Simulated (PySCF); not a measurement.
C₅H₁₁F: NMR shielding calculation

The run: NMR shielding calculation of C₅H₁₁F, SMILES CC(C)CCF. Method and program: GIAO PBE0/pcSseg-1 NMR shielding, non-relativistic, gas phase (PySCF 2.14.0).

The geometry comes from this level: GFN2-xTB, NEB image 6 of 0 to 8. It belongs to a series of runs on one base structure; here: NEB image 6 of 0 to 8. Figures and captions count atoms from 1; the log counts them from 0 in places.

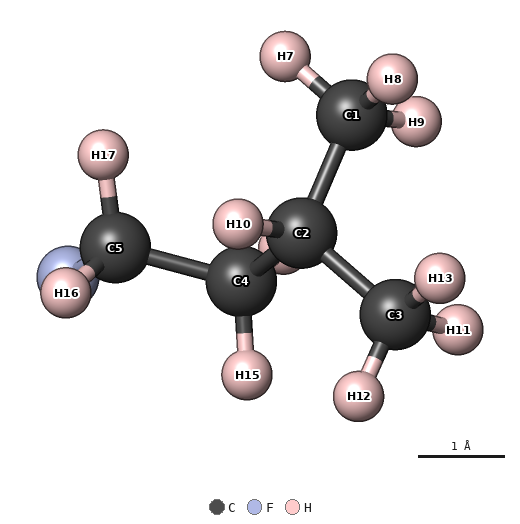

Figure 1. The input geometry (ball-and-stick view, seen at a tilt; atoms are numbered from 1 in the order of the input). Bond lengths as drawn: C–C 1.52 to 1.54 Å, C–F 1.38 Å and C–H 1.09 to 1.10 Å.

### Input
```
{"job": {"kind": "nmr", "xc": "PBE0", "basis": "pcSseg-1", "pop": false}, "charge": 0, "multiplicity": 1}
C     -1.143000     0.936800     0.758300
C     -0.496200     0.002200    -0.259900
C     -1.353100    -1.246500    -0.457000
C      0.924100    -0.374100     0.189300
C      1.961500     0.601400    -0.348000
F      3.188000     0.361000     0.225900
H     -0.542300     1.833500     0.890800
H     -2.137600     1.233600     0.432800
H     -1.233900     0.437100     1.720900
H     -0.430000     0.525900    -1.220800
H     -1.398900    -1.828000     0.461000
H     -0.939500    -1.873800    -1.243500
H     -2.367800    -0.972000    -0.737700
H      0.974100    -0.376400     1.279700
H      1.181400    -1.376200    -0.157600
H      2.096500     0.485700    -1.427900
H      1.709700     1.641800    -0.116400
```

The first line tells a small driver script what to run in PySCF; the rest is the geometry in Å.

Launched with:
```bash
OMP_NUM_THREADS=1 python <driver script> task.json out
```

### What the program printed
```
coarse grid: 13336 points
cycle   1  E = -296.5172016346  dE =  4.063e-01  |g| = 5.443e-01  |ddm| = 3.315e+00
cycle   2  E = -296.4937718818  dE =  2.343e-02  |g| = 6.868e-01  |ddm| = 8.981e-01
cycle   3  E = -296.5778798527  dE = -8.411e-02  |g| = 5.801e-02  |ddm| = 4.931e-01
cycle   4  E = -296.5783771311  dE = -4.973e-04  |g| = 2.738e-02  |ddm| = 5.183e-02
cycle   5  E = -296.5785315684  dE = -1.544e-04  |g| = 4.206e-03  |ddm| = 2.349e-02
cycle   6  E = -296.5785348181  dE = -3.250e-06  |g| = 1.721e-03  |ddm| = 5.028e-03
final grid: 126736 points
cycle   7  E = -296.6226673587  dE = -4.691e-05  |g| = 9.909e-03  |ddm| = 3.000e-02
cycle   8  E = -296.6226546150  dE =  1.274e-05  |g| = 1.268e-02  |ddm| = 1.841e-02
cycle   9  E = -296.6226912639  dE = -3.665e-05  |g| = 1.103e-03  |ddm| = 1.026e-02
cycle  10  E = -296.6226914574  dE = -1.935e-07  |g| = 2.253e-04  |ddm| = 9.324e-04
cycle  11  E = -296.6226914649  dE = -7.500e-09  |g| = 5.759e-05  |ddm| = 1.728e-04
cycle  12  E = -296.6226914656  dE = -6.885e-10  |g| = 1.944e-05  |ddm| = 5.666e-05
```

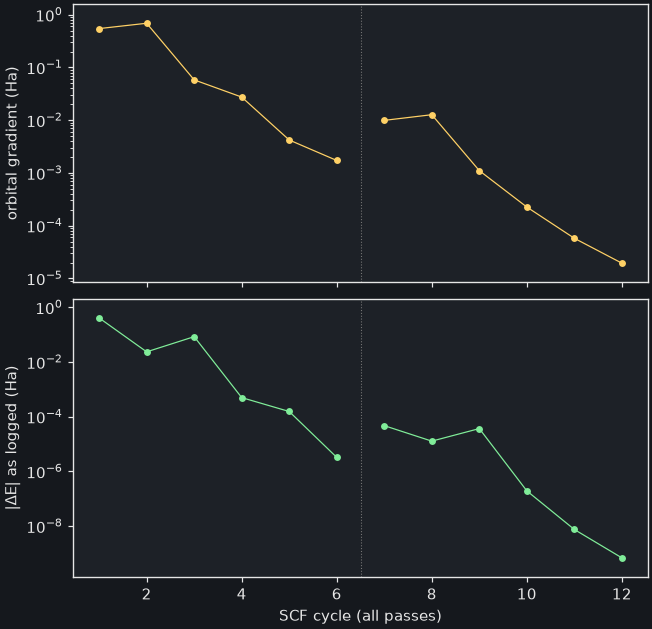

Figure 2. Convergence of the self-consistent field: orbital gradient and size of the energy change against the SCF cycle. The dotted line marks the change from a coarse to the final integration grid. The first 6 cycles use a coarse grid, the final grid takes over at cycle 7, and the field converges after 12 cycles in all.

```
converged SCF energy = -296.6226914656

GIAO shielding tensors (ppm)
atom      isotropic    diamagn.    paramagn.     s11        s22        s33       span
  0 C      161.751     248.170     -86.419    142.505    156.683    186.065     43.560
  1 C      161.392     247.229     -85.837    157.875    161.360    164.941      7.067
  2 C      160.355     247.165     -86.811    138.438    156.685    185.942     47.504
  3 C      143.732     248.729    -104.997    124.360    134.115    172.722     48.362
  4 C      101.333     243.662    -142.329     57.783     81.099    165.118    107.335
  5 F      413.011     469.315     -56.304    378.313    404.608    456.111     77.798
  6 H       30.426      31.078      -0.653     25.632     29.121     36.524     10.893
  7 H       30.685      30.448       0.237     26.336     28.092     37.627     11.291
  8 H       30.987      31.141      -0.154     27.916     28.846     36.200      8.284
  9 H       30.806      33.539      -2.734     27.417     29.545     35.456      8.039
 10 H       30.788      30.650       0.138     27.635     28.803     35.927      8.293
 11 H       30.598      30.457       0.141     26.132     28.336     37.327     11.195
 12 H       30.684      30.069       0.615     26.217     28.321     37.514     11.297
 13 H       30.231      32.058      -1.827     27.050     30.170     33.474      6.424
 14 H       29.907      32.011      -2.104     25.422     30.319     33.981      8.559
 15 H       27.040      29.426      -2.386     22.662     28.846     29.612      6.950
 16 H       27.090      29.848      -2.758     22.428     28.763     30.079      7.651
```

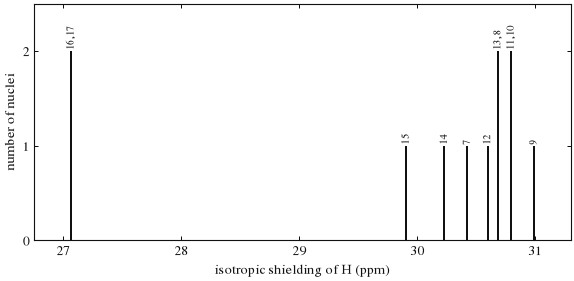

Figure 3. Isotropic shieldings of the hydrogen nuclei in this fixed geometry, labelled by atom number; shielding grows to the right, so chemical shift grows to the left. The least shielded is H16 (27.0 ppm), the most shielded H9 (31.0 ppm).

### Key numbers

| quantity | value |
| --- | --- |
| outcome | converged |
| total energy | −296.622691 hartree |
| HOMO | −8.94 eV |
| LUMO | 1.36 eV |
| dipole moment | 1.99 D |
| isotropic shielding, C | 101.3 to 161.8 ppm |
| isotropic shielding, F | 413.0 ppm |
| isotropic shielding, H | 27.0 to 31.0 ppm |
| hardware | 1 CPU thread, shared host |
| wall time | 51 s |
| peak memory | 0.8 GiB |

Hardware used: one thread of Intel Xeon at 2.5 GHz. The machine was shared with other jobs.
